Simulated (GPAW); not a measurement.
## Ballistic transport through a Pd chain with one Cu atom in line, from relaxation to T(E)

Aim: the conductance of a Pd chain with one Cu atom in line after relaxation, and whether geometry, basis or functional moves it most.

Calculated with GPAW 26.7.0; GPAW LCAO, PAW setups; relaxation of the junction within the symmetry of its start, lead ends held, in the first sound run; inputs show where later runs differ.

### Step 1. The structure

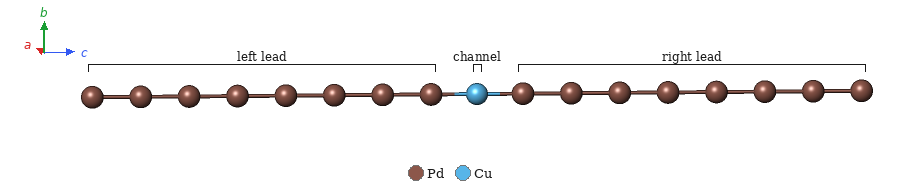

The cell as given, from the side, with the c axis across the page (palladium brown, copper blue).

The cell holds 17 atoms: 16 Pd and 1 Cu. Cell: a = 9.000 Å, b = 9.000 Å, c = 42.246 Å, α = 90.0°, β = 90.0°, γ = 90.0°. Regions: left lead, 8 atoms (8 Pd); channel, 1 atom (1 Cu); right lead, 8 atoms (8 Pd). Vacuum lies along a and b. The structure is stacked along c, and the current runs across the ab planes.

### Step 2. Relaxing the atoms

Transmission follows bond lengths closely, so the atoms between the held lead ends are relaxed first, within whatever symmetry the start has.

Input file run.py:

```python
import json
from ase import Atoms
from ase.constraints import FixAtoms
from ase.optimize import BFGS
from gpaw import GPAW, FermiDirac

device = Atoms(
    ['Pd', 'Pd', 'Pd', 'Pd', 'Pd', 'Pd', 'Pd', 'Pd', 'Cu', 'Pd', 'Pd', 'Pd', 'Pd', 'Pd', 'Pd', 'Pd', 'Pd'],
    positions=[
        [4.50000, 4.50000, 1.25000],
        [4.50000, 4.50000, 3.75000],
        [4.50000, 4.50000, 6.25000],
        [4.50000, 4.50000, 8.75000],
        [4.50000, 4.50000, 11.25000],
        [4.50000, 4.50000, 13.75000],
        [4.50000, 4.50000, 16.25000],
        [4.50000, 4.50000, 18.75000],
        [4.50000, 4.50000, 21.12300],
        [4.50000, 4.50000, 23.49600],
        [4.50000, 4.50000, 25.99600],
        [4.50000, 4.50000, 28.49600],
        [4.50000, 4.50000, 30.99600],
        [4.50000, 4.50000, 33.49600],
        [4.50000, 4.50000, 35.99600],
        [4.50000, 4.50000, 38.49600],
        [4.50000, 4.50000, 40.99600]],
    cell=[[9.0, 0.0, 0.0], [0.0, 9.0, 0.0], [0.0, 0.0, 42.246]],
    pbc=True)

device.set_constraint(FixAtoms([0, 1, 2, 3, 4, 5, 6, 10, 11, 12, 13, 14, 15, 16]))
device.calc = GPAW(mode='lcao', basis='dzp', xc='PBE', h=0.18,
                   kpts={'size': (1, 1, 2), 'gamma': True},
                   symmetry={'tolerance': 1e-3, 'extra_ids': [1, 1, 1, 1, 1, 1, 1, 0, 0, 0, 1, 1, 1, 1, 1, 1, 1]},
                   occupations=FermiDirac(0.1), maxiter=250,
                   mixer=dict(beta=0.1, nmaxold=8, weight=100.0),
                   convergence=dict(density=0.0001), txt='relax.txt')
path = []
opt = BFGS(device, maxstep=0.15)
opt.attach(lambda: path.append((device.get_potential_energy(), device.positions.tolist(), device.get_forces().tolist())))
relaxed = bool(opt.run(fmax=0.05, steps=50))
json.dump(dict(relaxed=relaxed, path=path, positions=device.positions.tolist(), moments=device.get_magnetic_moments().tolist(),
               forces=device.get_forces(apply_constraint=False).tolist()), open('result.json', 'w'))
```

On the command line:

```sh
$ OMP_NUM_THREADS=1 OPENBLAS_NUM_THREADS=1 python run.py
```

The log of the run:

```text
Step          Energy          fmax
BFGS:    0      -13.860538        0.026746
```

The job ended after 5.7 min (1 thread of Arm Neoverse V2, shared host; peak memory 2.3 GiB).

Force by atom:

| atom | x (eV/Å) | y (eV/Å) | z (eV/Å) | size |
| --- | --- | --- | --- | --- |
| Pd1 | 0.000 | 0.000 | 0.002 | 0.002 |
| Pd2 | 0.000 | 0.000 | 0.013 | 0.013 |
| Pd3 | 0.000 | 0.000 | 0.028 | 0.028 |
| Pd4 | 0.000 | 0.000 | 0.025 | 0.025 |
| Pd5 | 0.000 | 0.000 | 0.076 | 0.076 |
| Pd6 | 0.000 | 0.000 | -0.016 | 0.016 |
| Pd7 | 0.000 | 0.000 | -0.152 | 0.152 |
| Pd8 | 0.000 | 0.000 | 0.027 | 0.027 |
| Cu9 | 0.000 | 0.000 | 0.000 | 0.000 |
| Pd10 | 0.000 | 0.000 | -0.027 | 0.027 |
| Pd11 | 0.000 | 0.000 | 0.152 | 0.152 |
| Pd12 | 0.000 | 0.000 | 0.016 | 0.016 |
| Pd13 | 0.000 | 0.000 | -0.076 | 0.076 |
| Pd14 | 0.000 | 0.000 | -0.025 | 0.025 |
| Pd15 | 0.000 | 0.000 | -0.028 | 0.028 |
| Pd16 | 0.000 | 0.000 | -0.013 | 0.013 |
| Pd17 | 0.000 | 0.000 | -0.002 | 0.002 |

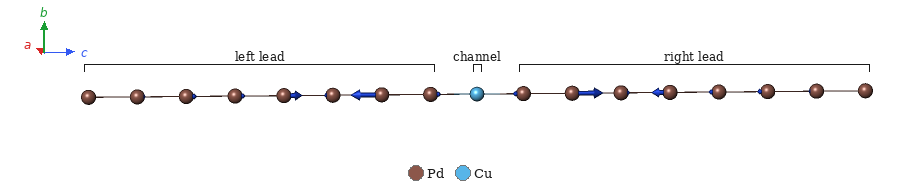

Force as arrows, the longest 0.152 eV/Å.

The starting forces already met the threshold, so no step was taken. The largest force left on a free atom is 0.027 eV/Å.

### Step 3. GPAW, dzp

Localised orbitals split the wire into layers that couple to their neighbours alone, which is what the Green's function method needs; double zeta with polarisation is the usual level for numbers.

This step: GPAW LCAO, PAW setups; Landauer transmission from Green's functions with principal layers (ASE), zero bias (GPAW 26.7.0).

Input file run.py:

```python
import json
import numpy as np
from ase import Atoms
from ase.transport.calculators import TransportCalculator
from gpaw import GPAW, FermiDirac
from gpaw.lcao.tools import get_lcao_hamiltonian
from scipy.linalg import eigh

# The junction with lead layers at both ends, along the third cell vector
device = Atoms(
    ['Pd', 'Pd', 'Pd', 'Pd', 'Pd', 'Pd', 'Pd', 'Pd', 'Cu', 'Pd', 'Pd', 'Pd', 'Pd', 'Pd', 'Pd', 'Pd', 'Pd'],
    positions=[
        [4.50000, 4.50000, 1.25000],
        [4.50000, 4.50000, 3.75000],
        [4.50000, 4.50000, 6.25000],
        [4.50000, 4.50000, 8.75000],
        [4.50000, 4.50000, 11.25000],
        [4.50000, 4.50000, 13.75000],
        [4.50000, 4.50000, 16.25000],
        [4.50000, 4.50000, 18.75000],
        [4.50000, 4.50000, 21.12300],
        [4.50000, 4.50000, 23.49600],
        [4.50000, 4.50000, 25.99600],
        [4.50000, 4.50000, 28.49600],
        [4.50000, 4.50000, 30.99600],
        [4.50000, 4.50000, 33.49600],
        [4.50000, 4.50000, 35.99600],
        [4.50000, 4.50000, 38.49600],
        [4.50000, 4.50000, 40.99600]],
    cell=[[9.0, 0.0, 0.0], [0.0, 9.0, 0.0], [0.0, 0.0, 42.246]],
    pbc=True)

# One principal layer of the lead: the first 5 atoms of the device
lead = Atoms(
    ['Pd', 'Pd', 'Pd', 'Pd', 'Pd'],
    positions=[
        [4.50000, 4.50000, 1.25000],
        [4.50000, 4.50000, 3.75000],
        [4.50000, 4.50000, 6.25000],
        [4.50000, 4.50000, 8.75000],
        [4.50000, 4.50000, 11.25000]],
    cell=[[9.0, 0.0, 0.0], [0.0, 9.0, 0.0], [0.0, 0.0, 12.5]],
    pbc=True)

settings = dict(mode='lcao', basis='dzp', xc='PBE', h=0.2,
                occupations=FermiDirac(0.1), maxiter=250,
                mixer=dict(beta=0.1, nmaxold=8, weight=100.0),
                convergence=dict(density=0.0001))
energies = np.arange(-2, 2 + 1e-9, 0.025)
eta = 0.0001
n1, n2 = 1, 1
# k and -k transmit alike, so half of the mesh across the current serves
mesh = [(i, j) for i in range(n1) for j in range(n2) if (i, j) <= (-i % n1, -j % n2)]
weights = np.array([1 if (i, j) == (-i % n1, -j % n2) else 2 for i, j in mesh]) / (n1 * n2)

# [... helper functions left out ...]
fermi_lead = ground_state(lead, (1, 1, 9), 'lead.txt')
fermi_device = ground_state(device, (1, 1, 2), 'device.txt')
# [... loop over the mesh left out, but for ...]
        # Shift the lead onto the potential of the device's first layer
        shift = ((H[:, 0, 0] - H0[:, 0, 0]) / S0[0, 0]).real.mean()
# [...]
kT = 8.617333e-5 * 300
bias = [0.1, 0.2, 0.5, 1.0, 1.5, 2.0]
# [... integrals and printing left out ...]
```

The log of the run:

```text
basis functions: device 447, principal layer 135
Fermi level: lead -4.0202 eV, device -4.0044 eV; lead shifted by -0.0005 eV
largest coupling past the next layer 1.07e-04 eV, largest misfit of the first layer 0.047 eV
  E-E_F (eV)   T (one spin)  channels
    -2.000    2.8674e+00    3.0000
    -1.975    2.8868e+00    3.0000
    -1.950    2.9060e+00    3.0000
    -1.925    2.9247e+00    3.0000
    -1.900    2.9390e+00    3.0000
    -1.875    2.9562e+00    3.0000
    -1.850    2.9693e+00    3.0000
    -1.825    2.9796e+00    3.0000
    -1.800    2.9868e+00    3.0000
    -1.775    2.9908e+00    3.0000
    -1.750    2.9916e+00    3.0000
    -1.725    2.9893e+00    3.0000
    -1.700    2.9843e+00    3.0000
    -1.675    2.9770e+00    3.0000
    -1.650    2.9678e+00    3.0000
    -1.625    2.9573e+00    3.0000
[...]
1.825    9.8854e-01    1.0000
     1.850    9.8924e-01    1.0000
     1.875    9.8990e-01    1.0000
     1.900    9.9053e-01    1.0000
     1.925    9.9113e-01    1.0000
     1.950    9.9170e-01    1.0000
     1.975    9.9224e-01    1.0000
     2.000    9.9276e-01    1.0000
conductance at 300 K: 2.6519 G0 a cell; thermopower 12.26 uV/K
current from the zero-bias T(E) at 0.1 V: 20.313 uA
current from the zero-bias T(E) at 0.2 V: 39.188 uA
current from the zero-bias T(E) at 0.5 V: 85.037 uA
current from the zero-bias T(E) at 1.0 V: 154.97 uA
current from the zero-bias T(E) at 1.5 V: 229.26 uA
current from the zero-bias T(E) at 2.0 V: 296.23 uA
```

Run time: 5 min. Hardware: 1 thread; peak memory 1.7 GiB.

Numbers from this step:

* conductance: 2.652 G₀
* largest coupling past the next principal layer: 1.07e-4 eV
* largest misfit of the first principal layer: 0.04679 eV
* shift that aligns the lead: -4.76e-4 eV
* basis functions of the junction: 447
* basis functions of a principal layer: 135
* transmission at the Fermi level (one spin): 2.728
* open channels of the lead at the Fermi level (one spin): 4

One spin. Transmission, zone mean against energy, zero at the Fermi level:

| energy (eV) | transmission, zone mean |
| --- | --- |
| -2.0000 | 2.87 |
| -1.7500 | 2.99 |
| -1.5000 | 2.90 |
| -1.2500 | 2.84 |
| -1.0000 | 2.50 |
| -0.7500 | 2.77 |
| -0.6250 | 3.16 |
| -0.5000 | 3.33 |
| -0.2500 | 2.78 |
| -0.1000 | 2.85 |
| 0.0000 | 2.73 |
| 0.2500 | 0.872 |
| 0.5000 | 0.849 |
| 0.7500 | 0.888 |
| 1.0000 | 0.930 |
| 1.2500 | 0.958 |
| 1.5000 | 0.976 |
| 1.7500 | 0.986 |
| 2.0000 | 0.993 |

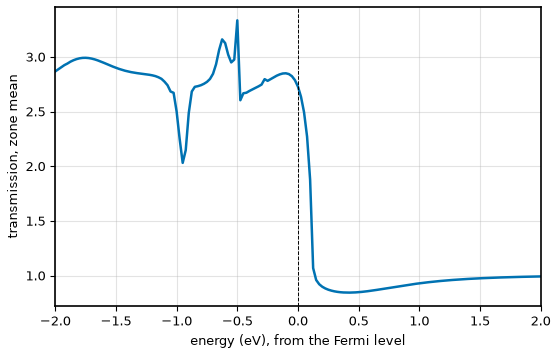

Transmission, zone mean, plotted against energy.

Crossings of the lead's bands, unfolded to its shortest repeat. Table of open channels, zone mean by energy, zero at the Fermi level:

| energy (eV) | open channels, zone mean |
| --- | --- |
| -2.000 | 3 |
| -1.800 | 3 |
| -1.600 | 3 |
| -1.400 | 3 |
| -1.200 | 3 |
| -1.000 | 5 |
| -0.800 | 5 |
| -0.600 | 5 |
| -0.400 | 4 |
| -0.200 | 4 |
| 0.000 | 4 |
| 0.200 | 1 |
| 0.400 | 1 |
| 0.600 | 1 |
| 0.800 | 1 |
| 1.000 | 1 |
| 1.200 | 1 |
| 1.400 | 1 |
| 1.600 | 1 |
| 1.800 | 1 |
| 2.000 | 1 |

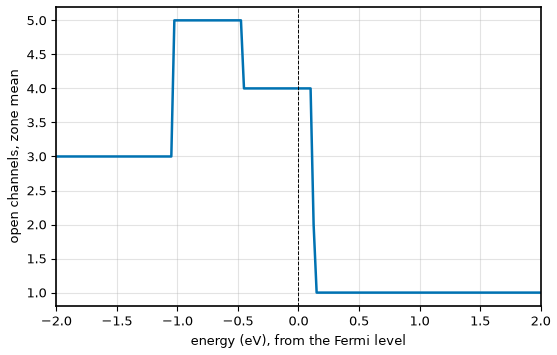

Open channels, zone mean, plotted against energy.

Not self-consistent under bias; the bias window is split evenly. The current through one cell, from the zero-bias transmission by bias:

| bias (V) | current through one cell, from the zero-bias transmission (μA) |
| --- | --- |
| 0.100 | 20.3 |
| 0.200 | 39.2 |
| 0.500 | 85.0 |
| 1.000 | 155 |
| 1.500 | 229 |
| 2.000 | 296 |

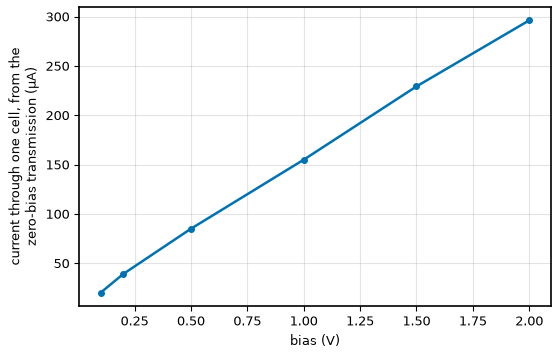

Current through one cell, from the zero-bias transmission, plotted against bias.

Table of transmission of the three most open eigenchannels by energy, zero at the Fermi level:

| energy (eV) | channel 1 | channel 2 | channel 3 |
| --- | --- | --- | --- |
| -2.000 | 0.992 | 0.937 | 0.937 |
| -1.800 | 0.997 | 0.995 | 0.995 |
| -1.600 | 0.998 | 0.974 | 0.974 |
| -1.400 | 0.997 | 0.935 | 0.935 |
| -1.200 | 0.980 | 0.926 | 0.926 |
| -1.000 | 0.919 | 0.919 | 0.577 |
| -0.800 | 0.888 | 0.888 | 0.852 |
| -0.600 | 0.993 | 0.840 | 0.840 |
| -0.400 | 0.995 | 0.803 | 0.803 |
| -0.200 | 0.995 | 0.802 | 0.802 |
| 0.000 | 0.993 | 0.730 | 0.730 |
| 0.200 | 0.899 | 5.5e-7 | 1.9e-11 |
| 0.400 | 0.845 | 5.6e-7 | 0 |
| 0.600 | 0.862 | 5.7e-7 | 0 |
| 0.800 | 0.897 | 5.9e-7 | 0 |
| 1.000 | 0.930 | 6.0e-7 | 0 |
| 1.200 | 0.954 | 6.1e-7 | 0 |
| 1.400 | 0.970 | 6.3e-7 | 0 |
| 1.600 | 0.981 | 6.4e-7 | 0 |
| 1.800 | 0.988 | 6.6e-7 | 0 |
| 2.000 | 0.993 | 6.7e-7 | 0 |

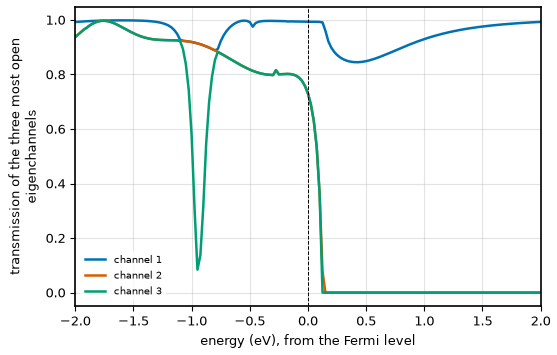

Transmission of the three most open eigenchannels, plotted against energy.

Couplings past the next layer reach 1.1e-4 eV, small enough to drop; the matrix elements of the cell's first layer differ from the bulk lead's by up to 0.047 eV. That layer keeps its own values in the calculation, and only beyond it is the lead taken as perfect. The Fermi levels of lead and junction count from different zeros of potential, one for each periodic cell; with both set to zero, the small remaining shift is what aligns them. By hand: G = 2.652 × 77.48 μS = 205 μS, a resistance of 4.87 kΩ; at 0.1 V a linear junction would pass 20.5 μA, and the integral over the bias window gives 20.3 μA.

### Step 4. Single-zeta polarised basis

The second zeta is dropped, the polarisation orbitals stay.

Edit run.py of step 3 so:

```diff
@@ -44,3 +44,3 @@
 
-settings = dict(mode='lcao', basis='dzp', xc='PBE', h=0.2,
+settings = dict(mode='lcao', basis='szp(dzp)', xc='PBE', h=0.2,
                 occupations=FermiDirac(0.1), maxiter=250,
```

The log of the run:

```text
basis functions: device 249, principal layer 75
Fermi level: lead -4.1832 eV, device -4.1758 eV; lead shifted by -0.0011 eV
largest coupling past the next layer 1.09e-04 eV, largest misfit of the first layer 0.021 eV
  E-E_F (eV)   T (one spin)  [channel counts left out]
    -2.000    2.6507e+00
    -1.975    2.6811e+00
    -1.950    2.7110e+00
    -1.925    2.7402e+00
    -1.900    2.7685e+00
    -1.875    2.7958e+00
    -1.850    2.8219e+00
    -1.825    2.8464e+00
    -1.800    2.8693e+00
    -1.775    2.8902e+00
    -1.750    2.9090e+00
    -1.725    2.9255e+00
    -1.700    2.9396e+00
    -1.675    2.9514e+00
    -1.650    2.9609e+00
    -1.625    2.9684e+00
[...]
1.825    9.7760e-01
     1.850    9.7861e-01
     1.875    9.7959e-01
     1.900    9.8052e-01
     1.925    9.8142e-01
     1.950    9.8229e-01
     1.975    9.8311e-01
     2.000    9.8391e-01
conductance at 300 K: 2.2735 G0 a cell; thermopower 36.54 uV/K
current from the zero-bias T(E) at 0.1 V: 17.153 uA
current from the zero-bias T(E) at 0.2 V: 32.712 uA
current from the zero-bias T(E) at 0.5 V: 75.33 uA
current from the zero-bias T(E) at 1.0 V: 143.53 uA
current from the zero-bias T(E) at 1.5 V: 217.59 uA
current from the zero-bias T(E) at 2.0 V: 301.6 uA
```

Run time: 3.1 min. Hardware: 1 thread; peak memory 1.6 GiB.

This step gave:

| Property | Result |
| --- | --- |
| conductance | 2.273 G₀ |
| largest coupling past the next principal layer | 1.09e-4 eV |
| largest misfit of the first principal layer | 0.02105 eV |
| shift that aligns the lead | -0.001062 eV |
| basis functions of the junction | 249 |
| basis functions of a principal layer | 75 |
| transmission at the Fermi level (one spin) | 2.565 |

One spin. Transmission, zone mean against energy, zero at the Fermi level:

| energy (eV) | transmission, zone mean |
| --- | --- |
| -2.0000 | 2.65 |
| -1.7500 | 2.91 |
| -1.5000 | 2.98 |
| -1.2500 | 2.98 |
| -1.0500 | 4.93 |
| -1.0000 | 4.71 |
| -0.7500 | 2.92 |
| -0.6250 | 3.74 |
| -0.5000 | 2.70 |
| -0.2500 | 2.74 |
| 0.0000 | 2.56 |
| 0.2500 | 0.801 |
| 0.5000 | 0.809 |
| 0.7500 | 0.851 |
| 1.0000 | 0.898 |
| 1.2500 | 0.935 |
| 1.5000 | 0.959 |
| 1.7500 | 0.974 |
| 2.0000 | 0.984 |

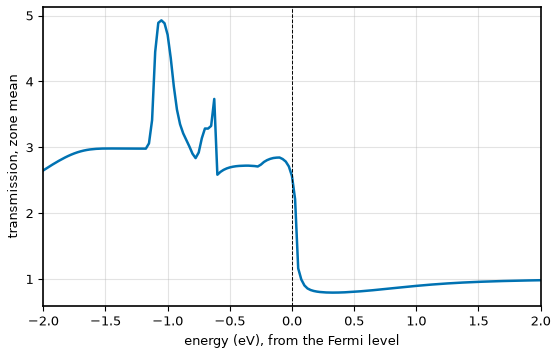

Transmission, zone mean against energy.

Not self-consistent under bias; the bias window is split evenly. Table of current through one cell, from the zero-bias transmission by bias:

| bias (V) | current through one cell, from the zero-bias transmission (μA) |
| --- | --- |
| 0.100 | 17.2 |
| 0.200 | 32.7 |
| 0.500 | 75.3 |
| 1.000 | 144 |
| 1.500 | 218 |
| 2.000 | 302 |

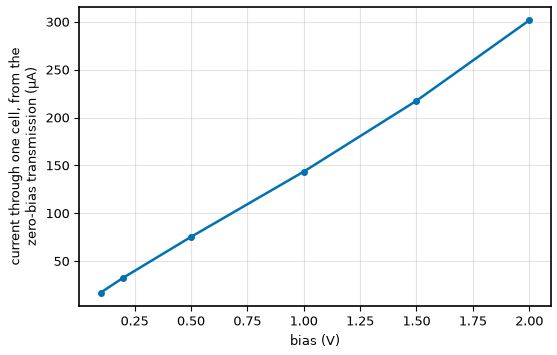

Current through one cell, from the zero-bias transmission against bias.

The transmission of the three most open eigenchannels by energy, zero at the Fermi level:

| energy (eV) | channel 1 | channel 2 | channel 3 |
| --- | --- | --- | --- |
| -2.000 | 0.966 | 0.842 | 0.842 |
| -1.500 | 0.997 | 0.997 | 0.989 |
| -1.000 | 0.982 | 0.982 | 0.978 |
| -0.500 | 0.900 | 0.898 | 0.898 |
| 0.000 | 0.975 | 0.673 | 0.673 |
| 0.500 | 0.809 | 2.4e-8 | 0 |
| 1.000 | 0.898 | 2.6e-8 | 0 |
| 1.500 | 0.959 | 2.8e-8 | 0 |
| 2.000 | 0.984 | 3.1e-8 | 0 |

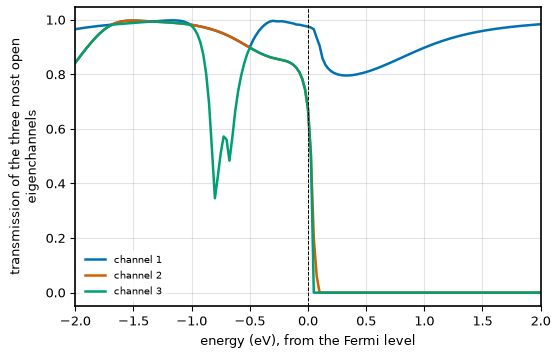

Transmission of the three most open eigenchannels, plotted against energy.

The conductance, 2.27 G₀, lies 14 % below that of the dzp run.

### Step 5. Minimal basis

The minimal basis is the cheapest rung: no second zeta and no polarisation.

Edit run.py of step 4 so:

```diff
@@ -44,3 +44,3 @@
 
-settings = dict(mode='lcao', basis='szp(dzp)', xc='PBE', h=0.2,
+settings = dict(mode='lcao', basis='sz(dzp)', xc='PBE', h=0.2,
                 occupations=FermiDirac(0.1), maxiter=250,
```

The log of the run:

```text
basis functions: device 198, principal layer 60
Fermi level: lead -4.1979 eV, device -4.1787 eV; lead shifted by -0.0005 eV
largest coupling past the next layer 1.09e-04 eV, largest misfit of the first layer 0.022 eV
  E-E_F (eV)   T (one spin)  [channel counts left out]
    -2.000    2.8662e+00
    -1.975    2.8866e+00
    -1.950    2.9057e+00
[...]
1.975    9.6158e-01
     2.000    9.6242e-01
conductance at 300 K: 2.3199 G0 a cell; thermopower 31.99 uV/K
current from the zero-bias T(E) at 0.1 V: 17.527 uA
current from the zero-bias T(E) at 0.2 V: 33.365 uA
current from the zero-bias T(E) at 0.5 V: 76.082 uA
current from the zero-bias T(E) at 1.0 V: 143.54 uA
current from the zero-bias T(E) at 1.5 V: 217.39 uA
current from the zero-bias T(E) at 2.0 V: 285.08 uA
```

Wall time 2.6 min (1 thread); peak memory 1.6 GiB.

This step gave:

- conductance: 2.320 G₀
- largest misfit of the first principal layer: 0.02185 eV
- shift that aligns the lead: -5.07e-4 eV
- basis functions of the junction: 198
- basis functions of a principal layer: 60
- transmission at the Fermi level (one spin): 2.561

The conductance, 2.32 G₀, lies 13 % below that of the dzp run.

### Step 6. RPBE in the dzp basis: xc = "RPBE"

Back in the dzp basis, the functional changes from PBE to RPBE, to set the spread between functionals beside that between bases.

Edit run.py of step 5 so:

```diff
@@ -44,3 +44,3 @@
 
-settings = dict(mode='lcao', basis='sz(dzp)', xc='PBE', h=0.2,
+settings = dict(mode='lcao', basis='dzp', xc='RPBE', h=0.2,
                 occupations=FermiDirac(0.1), maxiter=250,
```

The log of the run:

```text
basis functions: device 447, principal layer 135
Fermi level: lead -3.8685 eV, device -3.8528 eV; lead shifted by -0.0008 eV
largest coupling past the next layer 1.02e-04 eV, largest misfit of the first layer 0.044 eV
  E-E_F (eV)   T (one spin)  [channel counts left out]
    -2.000    2.8483e+00
    -1.975    2.8688e+00
    -1.950    2.8892e+00
[...]
1.975    9.9184e-01
     2.000    9.9237e-01
conductance at 300 K: 2.6125 G0 a cell; thermopower 13.63 uV/K
current from the zero-bias T(E) at 0.1 V: 19.99 uA
current from the zero-bias T(E) at 0.2 V: 38.493 uA
current from the zero-bias T(E) at 0.5 V: 83.936 uA
current from the zero-bias T(E) at 1.0 V: 154.08 uA
current from the zero-bias T(E) at 1.5 V: 229.18 uA
current from the zero-bias T(E) at 2.0 V: 295.98 uA
```

Elapsed: 5.7 min, on 1 thread; peak memory 1.7 GiB.

This step gave:

```yaml
conductance: 2.613 G₀
largest_coupling_past_the_next_principal_layer: 1.02e-4 eV
largest_misfit_of_the_first_principal_layer: 0.04356 eV
shift_that_aligns_the_lead: -7.94e-4 eV
basis_functions_of_the_junction: 447
basis_functions_of_a_principal_layer: 135
transmission_at_the_fermi_level_one_spin: 2.695
```

The conductance, 2.61 G₀, lies 1.5 % below that of the dzp run.

(Continued in part 2 of 2.)

[Logs are printed without paths, hosts, clocks, repeated set-up lines and the standing remarks that a program may print on its own settings, such as how far it seeks lower states.]

[Hosts, paths, dates, database ids (printed as entryN), source tags and the programs' standing remarks are cut or masked in the printed files.]
